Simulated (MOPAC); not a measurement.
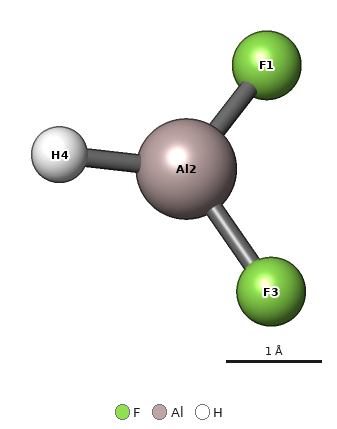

*The input geometry (ball-and-stick view, seen at a tilt; atoms are numbered from 1 in the order of the input). Sticks mark near contacts.*

## Run report: AlHF₂, frequency calculation

The run: frequency calculation of AlHF₂. Method and program: MNDO, closed shell, COSMO solvent dmso (MOPAC 23.2.5).

The geometry was optimised with MNDO.

### Output
```
MOPAC v23.2.5
MNDO CALCULATION RESULTS

 *  MNDO       - The MNDO Hamiltonian to be used
 *
 *
 *
 *                 CHARGE ON SYSTEM = 0
 *
 *
 *
 *  EPS=46.8   - USE COSMO IMPLICIT SOLVATION MODEL
 *  FORCE      - FORCE CALCULATION SPECIFIED
 *  THREADS=1  - MULTI-THREADING NOT USED
 *  AUX        - OUTPUT AUXILIARY INFORMATION
 *  THERMO     - THERMODYNAMIC QUANTITIES TO BE CALCULATED
MNDO EPS=46.8 FORCE CHARGE=0 THERMO(100,1000,300) AUX(PRECISION=6) THREADS=1
 AlF2H charge 0

   ATOM   CHEMICAL          X               Y               Z
  NUMBER   SYMBOL      (ANGSTROMS)     (ANGSTROMS)     (ANGSTROMS)

     1       F          0.00000000  *   0.00000000  *   0.00000000  *
     2      Al          1.60461400  *   0.00000000  *   0.00000000  *
     3       F          2.18071500  *   1.49726100  *   0.00000000  *
     4       H          2.39261900  *  -1.14912500  *  -0.00645500  *

          CARTESIAN COORDINATES

    NO.       ATOM           X           Y           Z

     1         F          0.0000      0.0000      0.0000
     2        Al          1.6046      0.0000      0.0000
     3         F          2.1807      1.4973      0.0000
     4         H          2.3926     -1.1491     -0.0065

           Empirical Formula: H F2 Al  =     4 atoms

      MOLECULAR POINT GROUP   :   C2v

      RHF CALCULATION, NO. OF DOUBLY OCCUPIED LEVELS = 9

          HEAT OF FORMATION =    -199.597447 KCALS/MOLE

          CARTESIAN COORDINATE DERIVATIVES

   NUMBER  ATOM         X            Y            Z

     1       F     -0.354288     0.037825    -0.074466
     2      Al      0.330249    -0.248564     0.228200
     3       F      0.072583     0.202111    -0.176461
     4       H     -0.048544     0.008627     0.022727

 DIPOLE           X         Y         Z       TOTAL
 POINT-CHG.     1.396    -2.028     0.008     2.462
 HYBRID        -0.311     0.454     0.008     0.551
 SUM            1.084    -1.573     0.016     1.911

          GRADIENT NORM =   0.66002

          MOLECULAR WEIGHT =   65.99

          ROTATIONAL CONSTANTS IN CM(-1)

          A =    1.00998210   B =    0.25361692   C =    0.20271364

           PRINCIPAL MOMENTS OF INERTIA IN UNITS OF 10**(-40)*GRAM-CM**2

          A =       27.7161   B =      110.3741   C =      138.0901

          ORIENTATION OF MOLECULE IN FORCE CALCULATION

    NO.       ATOM         X         Y         Z

     1          F      -1.3205   -0.4135    0.0001
     2         Al       0.2841   -0.4135    0.0001
     3          F       0.8602    1.0837    0.0001
     4          H       1.0721   -1.5627   -0.0064

    FIRST DERIVATIVES WILL BE USED IN THE CALCULATION OF SECOND DERIVATIVES

          ESTIMATED TIME TO COMPLETE CALCULATION =        0.19 SECONDS

    FOR POINT-GROUP C2v  THERE ARE   4 UNIQUE SYMMETRY FUNCTIONS.

 STEP:   1 TIME =     0.01 SECS, INTEGRAL =      0.01 TIME LEFT: 172799.98
 STEP:   2 TIME =     0.00 SECS, INTEGRAL =      0.01 TIME LEFT: 172799.98
 STEP:   3 TIME =     0.01 SECS, INTEGRAL =      0.02 TIME LEFT: 172799.98
 STEP:   4 TIME =     0.00 SECS, INTEGRAL =      0.02 TIME LEFT: 172799.98
 STEP:   5 TIME =     0.01 SECS, INTEGRAL =      0.02 TIME LEFT: 172799.97
 STEP:   6 TIME =     0.00 SECS, INTEGRAL =      0.02 TIME LEFT: 172799.97
 STEP:   7                       INTEGRAL =      0.02 TIME LEFT: 172799.97
 STEP:   8                       INTEGRAL =      0.02 TIME LEFT: 172799.97
 STEP:   9                       INTEGRAL =      0.02 TIME LEFT: 172799.97
 STEP:  10 TIME =     0.01 SECS, INTEGRAL =      0.03 TIME LEFT: 172799.96
 STEP:  11 TIME =     0.00 SECS, INTEGRAL =      0.03 TIME LEFT: 172799.96
 STEP:  12 TIME =     0.01 SECS, INTEGRAL =      0.04 TIME LEFT: 172799.95

(To convert to Hartree/Bohr^2, multiply by (10^(-21) x N x a0^2)/(4.184 x 627.51) =  0.0642)

           FORCE MATRIX IN MILLIDYNES/ANGSTROM

                  F  1      Al  2       F  3       H  4
 ------------------------------------------------------
     F    1   5.785333
    Al    2   5.382354   9.908523
     F    3   0.455393   5.401848   5.785333
     H    4   0.230808   2.422303   0.231046   2.625638

          HEAT OF FORMATION =    -199.597447 KCALS/MOLE

          ZERO POINT ENERGY       7.823 KCAL/MOL

           NORMAL COORDINATE ANALYSIS (Total motion = 1 Angstrom)

   Root No.       1         2         3         4         5         6

                 1 A1      1 B1      1 B2      2 A1      2 B2      3 A1

                 266.3     495.0     730.5     884.1     966.2    2130.1

           1   -0.1224    0.0000   -0.0250    0.2823   -0.2899   -0.0001
           2   -0.2711   -0.0000    0.0210   -0.0024   -0.0018   -0.0009
           3   -0.0000    0.0346    0.0001   -0.0001   -0.0000   -0.0001
           4   -0.1188   -0.0000   -0.0180   -0.1244    0.2811    0.0199
           5    0.1731    0.0001   -0.0124    0.1812    0.1930   -0.0289
           6    0.0001   -0.0805   -0.0000    0.0001    0.0000    0.0001
           7    0.2970    0.0000    0.0106   -0.0991   -0.1058    0.0008
           8    0.0168   -0.0000   -0.0309   -0.2643   -0.2699   -0.0002
           9   -0.0000    0.0346   -0.0001   -0.0001    0.0000   -0.0001
          10   -0.1104    0.0004    0.7525   -0.1221   -0.0652   -0.5451
          11    0.1608   -0.0006    0.5167    0.1778   -0.0448    0.7940
          12   -0.0003    0.8503    0.0000   -0.0003   -0.0000    0.0015

           MASS-WEIGHTED COORDINATE ANALYSIS (NORMAL COORDINATES)

   Root No.       1         2         3         4         5         6

                 1 A1      1 B1      1 B2      2 A1      2 B2      3 A1

                 266.3     495.0     730.5     884.1     966.2    2130.1

           1   -0.2490    0.0001   -0.1152    0.5880   -0.5020   -0.0005
           2   -0.5516   -0.0001    0.0970   -0.0050   -0.0031   -0.0038
           3   -0.0001    0.1547    0.0005   -0.0001   -0.0000   -0.0005
           4   -0.2881   -0.0002   -0.0990   -0.3088    0.5800    0.1049
           5    0.4196    0.0003   -0.0680    0.4498    0.3982   -0.1527
           6    0.0002   -0.4292   -0.0000    0.0002    0.0000    0.0006
           7    0.6043    0.0001    0.0491   -0.2065   -0.1833    0.0037
           8    0.0341   -0.0001   -0.1424   -0.5506   -0.4673   -0.0008
           9   -0.0001    0.1549   -0.0005   -0.0001    0.0000   -0.0005
          10   -0.0517    0.0005    0.7994   -0.0586   -0.0260   -0.5562
          11    0.0754   -0.0007    0.5488    0.0853   -0.0179    0.8101
          12   -0.0001    0.8763    0.0000   -0.0001   -0.0000    0.0015

          DESCRIPTION OF VIBRATIONS

 VIBRATION          1    1A1         ATOM PAIR     ENERGY CONTRIBUTION    RADIAL
 FREQUENCY           266.27         Al2 -- F 3         +36.7% (116.1%)      0.2%
 TRANSITION DIPOLE   2.5463         F 1 -- Al2         +36.6% (116.1%)      0.2%
 TRAVEL (Ang.)       0.1915         Al2 -- H 4         +26.7% ( 99.1%)    100.0%
 REDUCED MASS        6.9089
 EFFECTIVE MASS     30.3632
 FORCE CONSTANT      0.2886

 VIBRATION          2    1B1         ATOM PAIR     ENERGY CONTRIBUTION    RADIAL
 FREQUENCY           495.04         Al2 -- H 4         +90.9% ( 95.0%)      0.0%
 TRANSITION DIPOLE   1.6621         Al2 -- F 3          +4.6% ( 21.3%)      0.0%
 TRAVEL (Ang.)       0.2982         F 1 -- Al2          +4.6% ( 21.3%)      0.0%
 REDUCED MASS        1.5316
 EFFECTIVE MASS      3.8432
 FORCE CONSTANT      0.2211

 VIBRATION          3    1B2         ATOM PAIR     ENERGY CONTRIBUTION    RADIAL
 FREQUENCY           730.46         Al2 -- H 4         +98.0% ( 96.7%)      0.0%
 TRANSITION DIPOLE   1.0772         Al2 -- F 3          +1.0% (  9.8%)      1.0%
 TRAVEL (Ang.)       0.3174         F 1 -- Al2          +1.0% (  9.8%)      1.0%
 REDUCED MASS        0.9161
 EFFECTIVE MASS      1.4800
 FORCE CONSTANT      0.2880

 VIBRATION          4    2A1         ATOM PAIR     ENERGY CONTRIBUTION    RADIAL
 FREQUENCY           884.13         Al2 -- F 3         +46.0% ( 76.3%)     79.5%
 TRANSITION DIPOLE   3.3389         F 1 -- Al2         +46.0% ( 76.3%)     79.5%
 TRAVEL (Ang.)       0.1049         Al2 -- H 4          +8.1% ( 32.0%)    100.0%
 REDUCED MASS        6.9348
 EFFECTIVE MASS     21.9544
 FORCE CONSTANT      3.1939

 VIBRATION          5    2B2         ATOM PAIR     ENERGY CONTRIBUTION    RADIAL
 FREQUENCY           966.23         F 1 -- Al2         +41.6% ( 79.5%)     87.9%
 TRANSITION DIPOLE   6.2865         Al2 -- F 3         +41.6% ( 79.5%)     87.9%
 TRAVEL (Ang.)       0.0879         Al2 -- H 4         +16.7% ( 50.4%)      0.0%
 REDUCED MASS        9.0243
 EFFECTIVE MASS     22.7457
 FORCE CONSTANT      4.9640

 VIBRATION          6    3A1         ATOM PAIR     ENERGY CONTRIBUTION    RADIAL
 FREQUENCY          2130.06         Al2 -- H 4         +99.4% (100.0%)    100.0%
 TRANSITION DIPOLE   0.6969         Al2 -- F 3          +0.3% (  5.6%)     33.4%
 TRAVEL (Ang.)       0.1805         F 1 -- Al2          +0.3% (  5.6%)     33.4%
 REDUCED MASS        0.9716
 EFFECTIVE MASS      1.3509
 FORCE CONSTANT      2.5974

      SYMMETRY NUMBER FOR POINT-GROUP C2v =  2

          SYSTEM IS A GROUND STATE

 AlF2H charge 0

          MOLECULE IS NOT LINEAR

          THERE ARE  6 GENUINE VIBRATIONS IN THIS SYSTEM
          THIS THERMODYNAMICS CALCULATION IS LIMITED TO
          MOLECULES WHICH HAVE NO INTERNAL ROTATIONS

                    CALCULATED THERMODYNAMIC PROPERTIES
                                          *
   TEMP. (K)   PARTITION FUNCTION   H.O.F.    ENTHALPY  HEAT CAPACITY ENTROPY
                                   KCAL/MOL   CAL/MOLE    CAL/K/MOL  CAL/K/MOL

 298.00  VIB.     0.1605D+01                   559.3178     4.7103     2.8172
         ROT.     0.1159D+05                   888.2803     2.9808    21.5774
         INT.     0.1861D+05                  1447.5982     7.6911    24.3945
         TRA.     0.5182D+27                  1480.4672     4.9680    38.4766
         TOT.                     -199.597    2928.0653    12.6591    62.8711

 100.00  VIB.     0.1023D+01                    18.0859     0.7496     0.2261
         ROT.     0.2254D+04                   298.0806     2.9808    18.3225
         INT.     0.2305D+04                   316.1665     3.7304    18.5486
         TRA.     0.1007D+27                   496.8011     4.9680    33.0519
         TOT.                     -201.713     812.9676     8.6984    51.6005

 400.00  VIB.     0.2266D+01                  1124.4013     6.2854     4.4366
         ROT.     0.1803D+05                  1192.3226     2.9808    22.4548
         INT.     0.4085D+05                  2316.7239     9.2663    26.8914
         TRA.     0.8059D+27                  1987.2043     4.9680    39.9390
         TOT.                     -198.222    4303.9281    14.2343    66.8305

 700.00  VIB.     0.6701D+01                  3452.3020     8.8705     8.7120
         ROT.     0.4174D+05                  2086.5645     2.9808    24.1229
         INT.     0.2797D+06                  5538.8665    11.8513    32.8349
         TRA.     0.1866D+28                  3477.6075     4.9680    42.7192
         TOT.                     -193.509    9016.4739    16.8193    75.5541

1000.00  VIB.     0.1840D+02                  6314.7047    10.0762    12.1024
         ROT.     0.7126D+05                  2980.8064     2.9808    25.1861
         INT.     0.1311D+07                  9295.5111    13.0570    37.2885
         TRA.     0.3186D+28                  4968.0106     4.9680    44.4912
         TOT.                     -188.262   14263.5218    18.0250    81.7797

   *: NOTE: HEATS OF FORMATION ARE RELATIVE TO THE
            ELEMENTS IN THEIR STANDARD STATE AT 298K
              (=  Standard Enthalpy of Formation).

            Hvib:  Zero-point energy is not included.
                   frequencies of less than zero cm-1 are not included.
            Hrot = (3/2)RT
            Htra = (3/2)RT + pV = (5/2)RT

            Heat capacity is Cp, not Cv

           FORCE CONSTANT IN CARTESIAN COORDINATES (Millidynes/A)

    ATOM   CHEMICAL       X               Y               Z
   NUMBER   SYMBOL  FORCE CONSTANT  FORCE CONSTANT  FORCE CONSTANT

      1       F        5.784804        0.298808        0.065675
      2      Al        7.150463        6.788577        0.749189
      3       F        1.031032        5.052580        0.065675
      4       H        1.038153        1.867593        0.109928

 *                    *
 * JOB ENDED NORMALLY *
 *                    *

 TOTAL JOB TIME:             0.05 SECONDS

 == MOPAC DONE ==
```

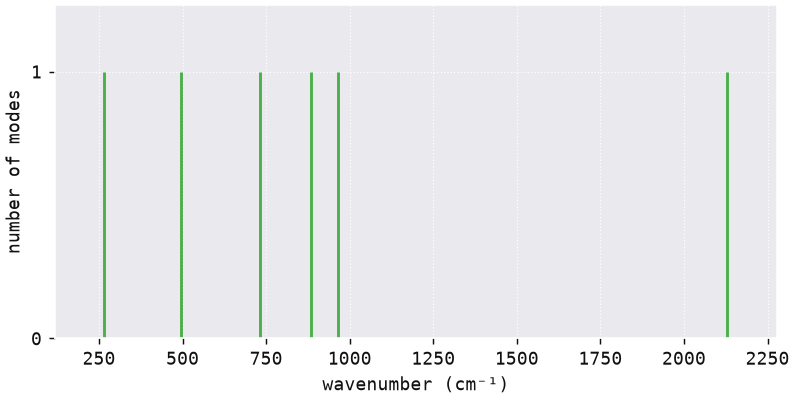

*Harmonic vibrational wavenumbers from the force constants; neighbouring modes closer than 8 cm⁻¹ are counted in one stick.*

6 modes from 266 to 2130 cm⁻¹, none imaginary.

This output came from the following input.

### Input (job.mop)
```
MNDO EPS=46.8 FORCE CHARGE=0 THERMO(100,1000,300) AUX(PRECISION=6) THREADS=1
AlF2H charge 0

F      0.000000 1     0.000000 1     0.000000 1
Al     1.604614 1     0.000000 1     0.000000 1
F      2.180715 1     1.497261 1     0.000000 1
H      2.392619 1    -1.149125 1    -0.006455 1
```

Launched with:
```bash
mopac job.mop
```

### Key numbers

| quantity | value |
| --- | --- |
| outcome | converged |
| heat of formation | −199.60 kcal/mol |
| basis functions | 13 |
| zero-point energy | 0.012467 hartree |
| wavenumbers, lowest and highest | 266 and 2130 cm⁻¹ |
| hardware | 1 thread of Arm Neoverse V1, 24 GiB of memory available, shared host |
| peak memory | 0.12 GiB |

### Remarks

MOPAC's energies along a path are heats of formation.
